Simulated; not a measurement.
## Electronic structure of CBClGe in real space

```yaml
atoms:
  - { symbol: C, position_ang: [-0.3239, 0.3638, -0.3169] }
  - { symbol: B, position_ang: [0.9458, 0.5459, -0.8296] }
  - { symbol: Cl, position_ang: [-1.9256, 0.4246, 0.1295] }
  - { symbol: Ge, position_ang: [1.1808, -1.0609, 0.2077] }
```

Geometry: PBE0-D3(BJ)/def2-SVP.

Level of theory: isolated molecule in a Gaussian basis; Kohn-Sham density functional theory, functional PBE0.

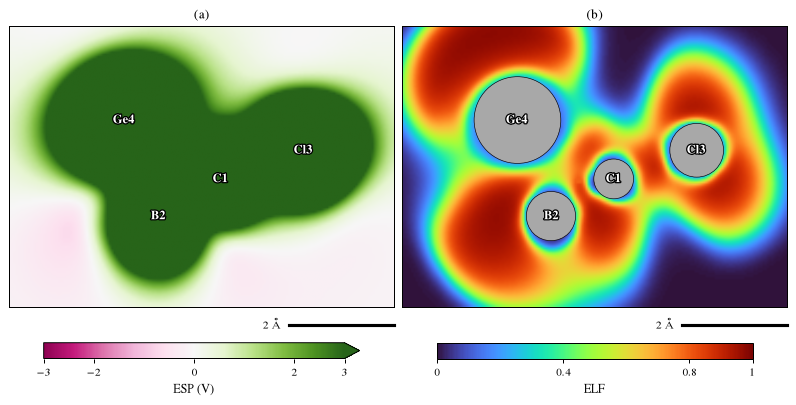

Figure 1. (a) electrostatic potential; (b) electron localisation function on the molecular plane. Grey discs cover the atomic cores in the ELF map.

### Describe what can be read from this map.

The plane passes through C, B, Cl and Ge nuclei. C–B (1.38 Å): the ELF peaks at about 0.85 between the atoms; localised, covalent bonding. C–Cl (1.66 Å): the ELF peaks at about 0.90 between the atoms; a covalent bond. Ge–B (1.93 Å): the ELF peaks at about 0.65 in the valence shell of B, 0.8 Å from its nucleus, and is about 0.45 at the midpoint. C–Ge (2.14 Å): the ELF peaks at about 0.80 in the valence shell of C, 0.7 Å from its nucleus, and is about 0.55 at the midpoint. The ELF also peaks beside B2 and Cl3, away from the bonds: lone-pair regions. Outside the dense part of the molecule the potential is most negative (−0.7 V) near Ge4.

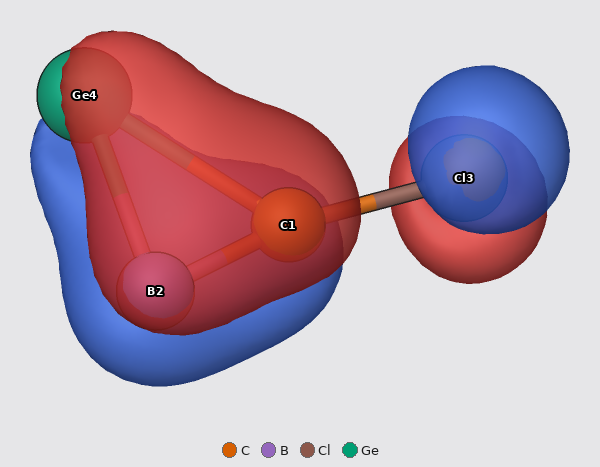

Figure 2. The HOMO−1 at ±0.15 Å⁻³ᐟ² (blue and red are the two phases), seen at a tilt.

### Describe this orbital and give its energy.

By Hirshfeld shares it lies mainly on C1 (about 30 %), B2 (about 25 %), Cl3 (about 25 %) and Ge4 (about 20 %); it changes sign across the molecular plane (π type); π-bonding across C1–B2, C1–Ge4 and B2–Ge4; π-antibonding (a node) across C1–Cl3. Its energy is −7.42 eV.

The run behind this (4 atoms in its input) took 19 s of wall time on one thread of AMD EPYC (Zen 3). Launch command: `dft run input.yaml --threads 1 --pin off --max-ram 2610MiB --events-out events.jsonl --progress --plain --runs-dir runs`. The host was shared, and the program was a development build.
